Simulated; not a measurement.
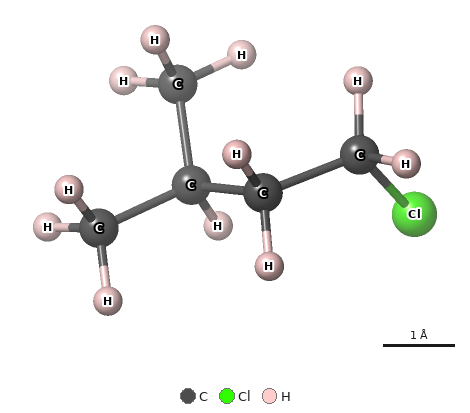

**Figure 1.** The structure (ball-and-stick view, seen at a tilt).

**C$_{5}$H$_{11}$Cl: single-point calculation**

The run: single-point calculation of C$_{5}$H$_{11}$Cl (1-chloro-3-methylbutane). Method and program: HF/6-31G*, RHF.

The geometry comes from this level: PBE0-D4/def2-TZVP.

## Input file
```yaml
crystal:
  periodic: [false, false, false]
  atoms:
    - {symbol: C, position_ang: [-0.896880, -1.705110, -0.179170]}
    - {symbol: C, position_ang: [-0.307580, -0.397520, 0.328420]}
    - {symbol: C, position_ang: [1.055590, -0.627420, 0.963920]}
    - {symbol: C, position_ang: [-0.252460, 0.619050, -0.807720]}
    - {symbol: C, position_ang: [0.283370, 1.984940, -0.448640]}
    - {symbol: Cl, position_ang: [-0.706660, 2.796130, 0.802670]}
    - {symbol: H, position_ang: [-1.886120, -1.552830, -0.618660]}
    - {symbol: H, position_ang: [-0.255810, -2.150630, -0.947000]}
    - {symbol: H, position_ang: [-0.997900, -2.432310, 0.630000]}
    - {symbol: H, position_ang: [-0.977790, 0.003770, 1.096990]}
    - {symbol: H, position_ang: [1.782580, -0.968650, 0.219060]}
    - {symbol: H, position_ang: [0.995070, -1.393480, 1.740590]}
    - {symbol: H, position_ang: [1.449030, 0.277500, 1.432190]}
    - {symbol: H, position_ang: [0.391220, 0.226790, -1.607510]}
    - {symbol: H, position_ang: [-1.251510, 0.733600, -1.240160]}
    - {symbol: H, position_ang: [0.279160, 2.647430, -1.313130]}
    - {symbol: H, position_ang: [1.296680, 1.938760, -0.051870]}
basis:
  gaussian: {orbitals: 6-31G_st_-spherical.json}
hamiltonian: {xc: hf}
accuracy: high
output: {orbitals: {seedname: orbitals}}
```

Hardware: 1 thread of Intel Xeon @ 2.50GHz (Skylake/Cascade Lake), 32 GiB of memory available, shared host.

Command:
```bash
dft run job.yaml --threads 1 --pin off --max-ram 3480MiB --events-out events.jsonl --progress --plain --runs-dir runs
```

## What the program printed
```
Functional definition: HF
  name "HF"
  exchange = exact_x
  correlation = 0
2820 factors; integrals over basis functions are off by at most 5.3e-9 eV
mean field evaluation 1: about -17826.9061 eV, gradient 3.0e1 eV
mean field evaluation 2: about -17826.9063 eV, gradient 3.0e1 eV
mean field evaluation 4: about -17829.6967 eV, gradient 3.4e0 eV
mean field evaluation 8: about -17829.7323 eV, gradient 6.2e-5 eV
mean field -17829.73228790 eV, -655.2305761539 hartree, gradient 9.8e-9 eV, S^2 0.000000; 0 other end points of the search recorded, 0 dependent functions left out
reference -17829.73228790 eV, -655.2305761539 hartree; 29, 29 occupied and 81, 81 virtual orbitals, 2820 factors
Total energy: -17829.73228790 eV, -655.2305761539 hartree
```

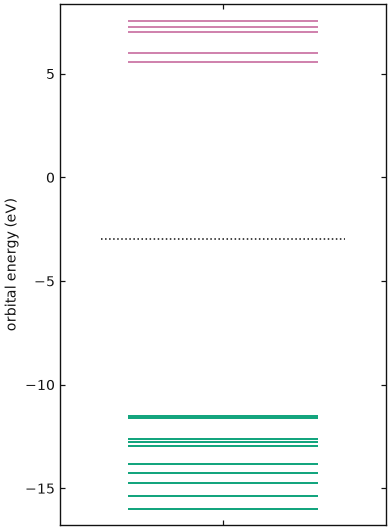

**Figure 2.** Orbital energies near the frontier; the dotted line parts filled from empty levels, and levels within 0.02 eV of each other stand side by side. Highest filled −11.53 eV, lowest empty 5.54 eV, 17.07 eV apart.

## Results in brief

```json
{"quantity": "outcome", "value": "converged"}
{"quantity": "total energy", "value": "−655.230576 hartree"}
{"quantity": "basis functions", "value": "110"}
{"quantity": "SCF solution under orbital rotations", "value": "stable"}
{"quantity": "HOMO", "value": "−11.53 eV"}
{"quantity": "LUMO", "value": "5.54 eV"}
{"quantity": "wall time", "value": "8.4 s"}
{"quantity": "peak memory", "value": "0.44 GiB"}
```
